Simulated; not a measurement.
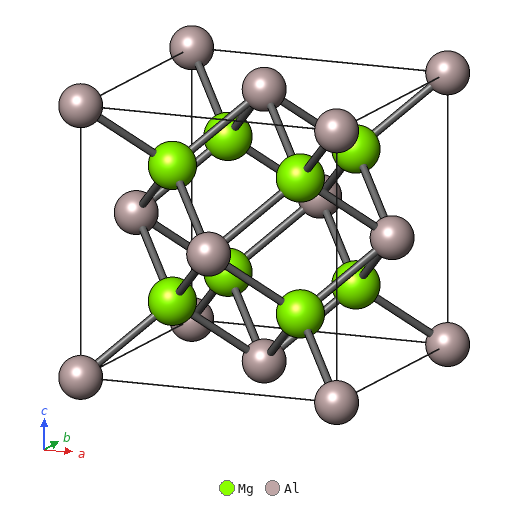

The image is a ball-and-stick drawing of a crystal, viewed slightly off an axis. The parallelepiped is the conventional unit cell. Cell: a = 6.65 Å, b = 6.65 Å, c = 6.65 Å, α = 90.00°, β = 90.00°, γ = 90.00°.

Starting structure: a random cell made by a generator, so it need not be a real form of the compound. Earlier steps of the study may have refined or changed the cell and positions. It went into a calculation with the program.

State composition, symmetry and coordination.

Answer. The material is Mg2Al. The atoms follow space group Fm-3m (No. 225); the Bravais lattice is face-centred cubic. Prototype: antifluorite. Atoms per cell: 12 (8 Mg, 4 Al). The coordination shell of Mg holds four Al in a tetrahedral arrangement at about 2.9 Å. Al is coordinated by eight Mg in a cubic arrangement at about 2.9 Å. The bonds build a three-dimensional framework.

Electronic-structure method: unnamed code, DFT PBE, scalar-relativistic, plane waves, PAW. Parameters: plane waves up to 420 eV, k-points about 0.14 Å⁻¹ apart, Gaussian smearing of 0.1 eV, no spin polarisation.

How large a gap does the method give, if there is one?

Answer. A metal: bands cross the Fermi level.

How are the electrons shared out in a Bader analysis?

Answer. Mg +1.27 e; Al -2.54 e.

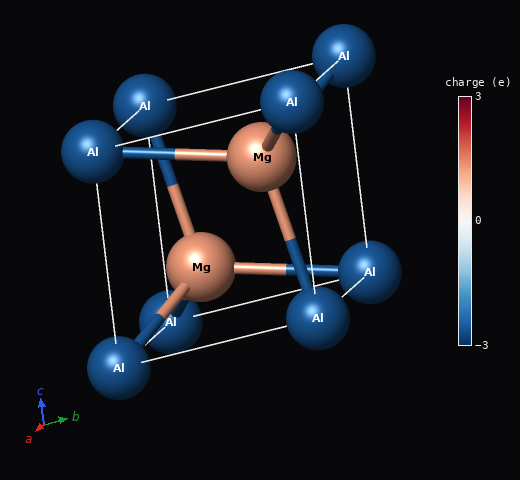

The atoms coloured by those charges. The run's cell of 3 atoms is drawn, so axes and origin can differ from the first picture.

Is this the optimised geometry for these settings?

Answer. Yes. All forces vanish to within 0.01 eV/Å. The pressure is 0.0 GPa, close to zero.

The PBE single point behind this (3 atoms in its input) took 54 s on one thread of Arm Neoverse N1, with a peak memory of 0.36 GiB. The command was `dft run input.yaml --threads 1 --pin off --max-ram 2048MiB --backend cpu --events-out ev --progress --plain --runs-dir out`. The host was shared with other jobs. The program was a development build.
